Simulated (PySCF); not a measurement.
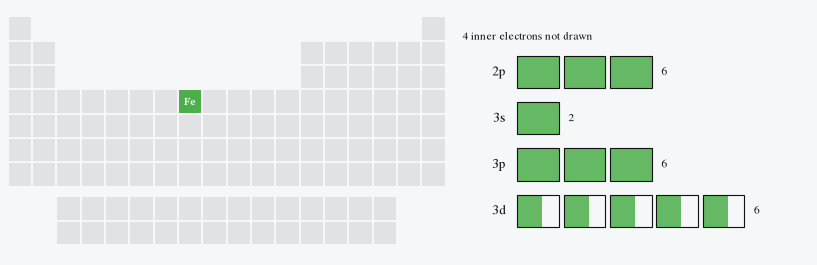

**Figure 1.** Left, the place of iron in the periodic table; right, the outer shells of the nominal configuration: a box for each of the 2l + 1 orbitals, shaded by the share of the shell that is filled, with the electron count at the right.

# Atomic calculation for Fe²⁺

Fe²⁺, configuration 1s2 2s2 2p6 3s2 3p6 3d6, multiplicity 5. Computed at this level: unrestricted PBE0, def2-TZVPPD, non-relativistic, point nucleus (PySCF).

## Input file
```python
from pyscf import gto, scf, dft, mp, cc
import basis_set_exchange as bse
mol = gto.M(atom="Fe 0 0 0", charge=2, spin=4, symmetry="D2h",
            basis=gto.basis.parse(bse.get_basis("def2-TZVPPD", elements=["Fe"], fmt="nwchem")))
mf = dft.UKS(mol, xc="PBE0")
mf.irrep_nelec = {'Ag': (5, 3), 'B1g': (1, 1), 'B2g': (1, 0), 'B3g': (1, 0), 'B1u': (2, 2), 'B2u': (2, 2), 'B3u': (2, 2)}
mf.kernel()
```

The script is an equivalent of what the driver set up; the driver started from orbitals of its own, so the log can be shorter than this script's would be, and it computed the properties (radii, ⟨L²⟩, response) afterwards. It held the occupations shell by shell, which the script's counts by irreducible representation don't always enforce.

## Output (extracts)
```
damping factor = 0
level_shift factor = 0
DIIS = <class 'pyscf.scf.diis.CDIIS'>
diis_start_cycle = 1
diis_space = 10
diis_damp = 0
SCF conv_tol = 1e-09
SCF conv_tol_grad = None
number electrons alpha = 14  beta = 10
XC functionals = PBE0
    C. Adamo and V. Barone.,  J. Chem. Phys. 110, 6158 (1999)
    M. Ernzerhof and G. E. Scuseria.,  J. Chem. Phys. 110, 5029 (1999)
cycle= 1 E= -1262.55988193576  delta_E= -0.00667  |g|= 0.0411  |ddm|= 0.0885
cycle= 2 E= -1262.55983604377  delta_E= 4.59e-05  |g|= 0.0457  |ddm|= 0.0289
cycle= 3 E= -1262.56020541528  delta_E= -0.000369  |g|= 0.00174  |ddm|= 0.0154
cycle= 4 E= -1262.56020642829  delta_E= -1.01e-06  |g|= 0.000273  |ddm|= 0.000945
cycle= 5 E= -1262.56020647525  delta_E= -4.7e-08  |g|= 1.92e-05  |ddm|= 0.000259
cycle= 6 E= -1262.56020647552  delta_E= -2.66e-10  |g|= 1.94e-06  |ddm|= 2.83e-05
converged SCF energy = -1262.56020647552  <S^2> = 6.0016435  2S+1 = 5.0006574
```

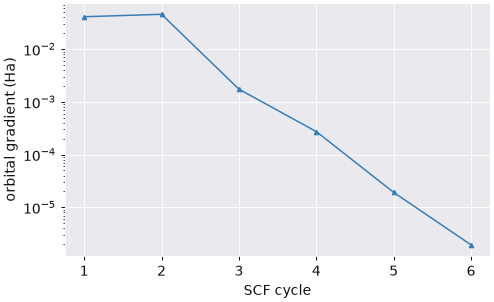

**Figure 2.** Convergence: orbital gradient against the SCF cycle. The residual falls almost steadily, with no more than small rises or pauses. It goes from 0.041 to 1.9×10⁻⁶ in 6 steps.

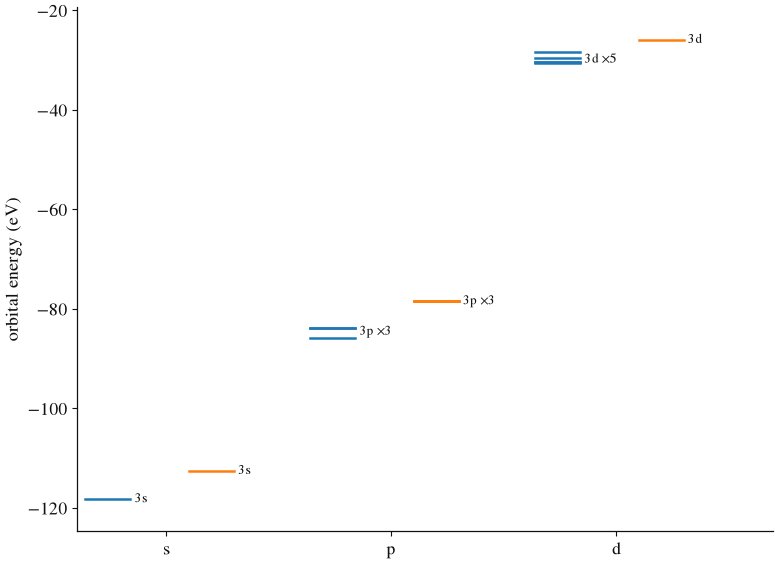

**Figure 3.** Orbital energies of the mean field, from the top down to −118.2 eV, by angular momentum, α spin at the left of each column and β at the right; ×n counts the orbitals under one label. The highest filled orbital is 3d β at −25.9 eV, the lowest empty one d β at −20.5 eV.

## Results in brief

```
      quantity                      value
       outcome                  converged
  total energy         −1262.5602 hartree
kinetic energy          1260.9767 hartree
          ⟨S²⟩                      6.002
          ⟨L²⟩                       6.01
SCF iterations                          6
      hardware  1 CPU thread, shared host
      CPU time    1.2 s (integrals apart)
```
